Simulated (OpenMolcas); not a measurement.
# One shape, several levels: singlet [N2H3]+

Aim: a comparison of 6 runs (B2PLYP/def2-TZVP, BLYP/def2-TZVP, M06-L/def2-TZVP, TPSS/def2-TZVP, revPBE/def2-TZVP, MP2/def2-TZVP) of singlet [N2H3]+. 

Program for the calculation: OpenMolcas 26.06.

1 further run of the same task is left out (set aside as unsound or not needed).

### 1 The system as given

[N2H3]+: 5 atoms, total charge +1, spin state singlet. SMILES of the parent species: `[NH]N`. The coordinates come from a PBE0-D4/def2-TZVP relaxation. This is one conformer, not always the lowest. That shape belongs to the parent species and isn't relaxed for this state.

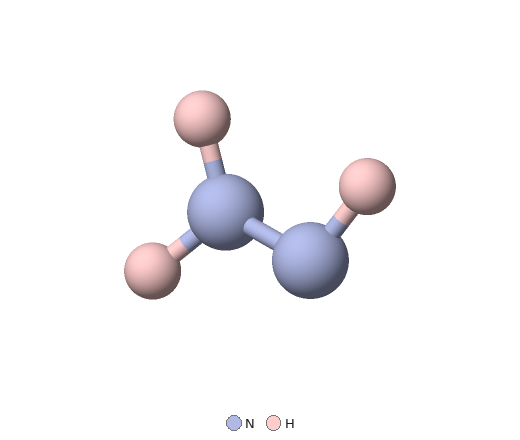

Viewed from a chosen angle; nitrogen light blue, hydrogen pink.

### 2 The energy at B2PLYP/def2-TZVP (run 1)

mol.input reads:

```
>>> EXPORT MOLCAS_PRINT=2

&GATEWAY
 BasLib
 $CurrDir
 Coord
 5
 angstrom
 N       -0.187600      -0.818050       0.454040
 N       -0.128660       0.235610      -0.368450
 H        0.759840      -0.951450       0.811270
 H       -1.030950       0.592300      -0.640030
 H        0.587360       0.941580      -0.256830
 Basis
 def2-TZVP
 Group
 NoSym

&SEWARD
 GridInput
 Grid=UltraFine
 End of Grid

&SCF
 Charge
 1
 KSDFT
 B2PLYP_SCF
 Thresholds
 1e-10 1e-07 1e-07 1e-05
 PrOrbitals
 1

&MBPT2
 Frozen
 2
```

The basis set def2-TZVP is read from a file made from the Basis Set Exchange's data (not shown).

The run is started by

```bash
export MOLCAS_MEM=1860
pymolcas mol.input > mol.log
```

Output:

```text
--- Start Module: gateway ---
[...]
--- Stop Module: gateway /rc=_RC_ALL_IS_WELL_ ---
[...]
      Basis functions           80
[...]
--- Start Module: scf ---
[...]
       Convergence after  16 Iterations
[...]
::    Total KS-DFT energy                            -110.7499180775
[...]
      Total spin, S                                     0.0000000000
[...]
      Total electronic charge=   16.000000
      Total            charge=    1.000000
[...]
      Dipole Moment (debye):
      Origin of the operator (angstrom)=   -0.1325   -0.2439    0.0358
                   X=  1.4474E+00               Y=  2.2181E+00               Z= -1.9080E-01           Total=  2.6555E+00
      Center of Charge (angstrom)
[...]
--- Stop Module: scf /rc=_RC_ALL_IS_WELL_ ---
[...]
--- Start Module: mbpt2 ---
[...]
 ###    WARNING: MP2 implementation intended for RHF references only         ###
 ###############################################################################
MBPT2 WARNING: Reference function according to RunFile:KS-DFT
I'll assume you know what you're doing and continue
WARNING!
Default frozen orbitals as non valence orbitals is overwritten by user input.
Default values:   2
[...]
       Reference weight ( Cref**2 )         =        0.82783
::    Total MBPT2 energy                             -111.2471205515
[...]
      Total MBPT2 calculations                           0.15      0.16
--- Stop Module: mbpt2 /rc=_RC_ALL_IS_WELL_ ---
[...]
```

Run time: 18 s. Hardware: 1 thread of Arm Neoverse V2, shared host; peak memory 0.45 GiB.

### 3 A single-point energy at BLYP/def2-TZVP (run 2)

calc.inp reads:

```
&GATEWAY
BasLib
$CurrDir
Coord
5
angstrom
N       -0.187600      -0.818050       0.454040
N       -0.128660       0.235610      -0.368450
H        0.759840      -0.951450       0.811270
H       -1.030950       0.592300      -0.640030
H        0.587360       0.941580      -0.256830
Basis
def2-TZVP
Group
NoSym
&SEWARD
GridInput
Grid=UltraFine
End of Grid
&SCF
Charge
1
KSDFT
BLYP
Thresholds
1e-10 1e-07 1e-07 1e-05
PrOrbitals
0
```

The basis set def2-TZVP is read from a file made from the Basis Set Exchange's data (not shown).

The run is started by

```bash
export MOLCAS_MEM=1860
pymolcas calc.inp > calc.log
```

Output:

```text
--- Start Module: gateway ---
[...]
--- Stop Module: gateway /rc=_RC_ALL_IS_WELL_ ---
--- Start Module: seward ---
[...]
      Basis functions           80
--- Stop Module: seward /rc=_RC_ALL_IS_WELL_ ---
[...]
--- Start Module: scf ---
[...]
       Convergence after  19 Iterations
[...]
::    Total KS-DFT energy                            -110.9489305280
[...]
      Total spin, S                                     0.0000000000
[...]
      Total electronic charge=   16.000000
      Total            charge=    1.000000
[...]
      Dipole Moment (debye):
      Origin of the operator (angstrom)=   -0.1325   -0.2439    0.0358
                   X=  1.3924E+00               Y=  2.3136E+00               Z= -3.4788E-01           Total=  2.7226E+00
      Center of Charge (angstrom)
[...]
--- Stop Module: scf /rc=_RC_ALL_IS_WELL_ ---
[...]
```

It took 21 s on 1 thread of Arm Neoverse V2, shared host; peak memory 0.45 GiB.

Run 3 isn't shown in full; the table further down has it.

### 4 The energy at TPSS/def2-TZVP (run 4)

mol.xyz reads:

```xyz
5

N     -0.187600    -0.818050     0.454040
N     -0.128660     0.235610    -0.368450
H      0.759840    -0.951450     0.811270
H     -1.030950     0.592300    -0.640030
H      0.587360     0.941580    -0.256830
```

calc.inp reads:

```
&GATEWAY
BASLIB=$CurrDir
COORD=mol.xyz
BASIS=def2-TZVP
GROUP=NoSym
&SEWARD
GRIDINPUT
Grid=UltraFine
End of Grid
&SCF
CHARGE=1
KSDFT=2
1.0 MGGA_X_TPSS
1.0 MGGA_C_TPSS
THRESHOLDS=1e-10 1e-07 1e-07 1e-05
PRORBITALS=1 2
```

The basis set def2-TZVP is read from a file made from the Basis Set Exchange's data (not shown).

The run is started by

```bash
export MOLCAS_MEM=1860
pymolcas calc.inp > calc.log
```

Output:

```text
--- Start Module: gateway ---
[...]
--- Stop Module: gateway /rc=_RC_ALL_IS_WELL_ ---
--- Start Module: seward ---
[...]
      Basis functions           80
--- Stop Module: seward /rc=_RC_ALL_IS_WELL_ ---
[...]
--- Start Module: scf ---
[...]
       Convergence after  18 Iterations
[...]
::    Total KS-DFT energy                            -110.9920002643
[...]
      Total spin, S                                     0.0000000000
[...]
      Total electronic charge=   16.000000
      Total            charge=    1.000000
[...]
      Dipole Moment (debye):
      Origin of the operator (angstrom)=   -0.1325   -0.2439    0.0358
                   X=  1.3946E+00               Y=  2.3100E+00               Z= -3.3439E-01           Total=  2.7190E+00
      Center of Charge (angstrom)
[...]
--- Stop Module: scf /rc=_RC_ALL_IS_WELL_ ---
[...]
```

Wall time 30 s (1 thread of Arm Neoverse V2, shared host); peak memory 0.45 GiB.

Run 5 isn't shown in full; the table further down has it.

### 5 A single-point energy at MP2/def2-TZVP (run 6)

geom.xyz reads:

```xyz
5

N     -0.187600    -0.818050     0.454040
N     -0.128660     0.235610    -0.368450
H      0.759840    -0.951450     0.811270
H     -1.030950     0.592300    -0.640030
H      0.587360     0.941580    -0.256830
```

test.input reads:

```
&GATEWAY
  BasLib=$CurrDir
  Coord=geom.xyz
  Basis=def2-TZVP
  Group=NoSym

&SEWARD

&SCF
  Charge=1
  Thresholds=1e-10 1e-07 1e-07 1e-05
  PrOrbitals=1 1

&MBPT2
  Frozen=2
```

The basis set def2-TZVP is read from a file made from the Basis Set Exchange's data (not shown).

The run is started by

```bash
export MOLCAS_MEM=1860
pymolcas test.input > test.log
```

Output:

```text
--- Start Module: gateway ---
[...]
--- Stop Module: gateway /rc=_RC_ALL_IS_WELL_ ---
[...]
      Basis functions           80
[...]
--- Start Module: scf ---
[...]
       Convergence after  18 Iterations
[...]
::    Total SCF energy                               -110.3235210790
[...]
      Total spin, S                                     0.0000000000
[...]
      Total electronic charge=   16.000000
      Total            charge=    1.000000
[...]
      Dipole Moment (debye):
      Origin of the operator (angstrom)=   -0.1325   -0.2439    0.0358
                   X=  1.4753E+00               Y=  2.0614E+00               Z= -5.3832E-03           Total=  2.5350E+00
      Center of Charge (angstrom)
[...]
--- Stop Module: scf /rc=_RC_ALL_IS_WELL_ ---
[...]
--- Start Module: mbpt2 ---
[...]
WARNING!
Default frozen orbitals as non valence orbitals is overwritten by user input.
Default values:   2
[...]
       Reference weight ( Cref**2 )         =        0.89026
::    Total MBPT2 energy                             -110.7219333540
[...]
      Total MBPT2 calculations                           0.14      0.16
--- Stop Module: mbpt2 /rc=_RC_ALL_IS_WELL_ ---
[...]
```

Wall time 5.4 s (1 thread of Arm Neoverse V2, shared host); peak memory 0.45 GiB.

### 6 Overview of the runs

```csv
run,level,frozen core orbitals,integration grid,energy (Eh),HOMO energy (eV),LUMO energy (eV),HOMO–LUMO gap (eV),wall time
1,B2PLYP/def2-TZVP,2,UltraFine,-110.884163,-19.36,-9.57,9.79,18 s
2,BLYP/def2-TZVP,–,UltraFine,-110.948931,-15.70,-12.59,3.11,21 s
3,M06-L/def2-TZVP,–,UltraFine,-110.954039,-16.06,-12.37,3.69,33 s
4,TPSS/def2-TZVP,–,UltraFine,-110.992000,-15.96,-12.49,3.47,30 s
5,revPBE/def2-TZVP,–,UltraFine,-110.949886,-15.74,-12.62,3.11,21 s
6,MP2/def2-TZVP,2,–,-110.721933,-22.14,-6.48,15.66,5.4 s
```

### 7 Results

| quantity | value |
| --- | --- |
| run 6: total energy | -110.72193 Eh |
| run 6: HOMO energy (Hartree–Fock orbitals) | -22.14 eV |
| run 6: LUMO energy (Hartree–Fock orbitals) | -6.48 eV |
| run 6: HOMO–LUMO gap (Hartree–Fock orbitals) | 15.66 eV |
| run 6: correlation energy (2 core orbitals frozen) | -398.4 mEh |

**Reading.** Over runs 1, 2, 3, 4, 5 the HOMO–LUMO gap runs from 3.11 eV (BLYP/def2-TZVP) to 9.79 eV (B2PLYP/def2-TZVP). A double hybrid's value is that of its SCF part. For B2PLYP the log adds the whole second-order term; the table takes 0.27 of it, as the functional is defined. Totals of different functionals can't be ranked against each other. All runs together took 2.1 min, the longest 33 s.
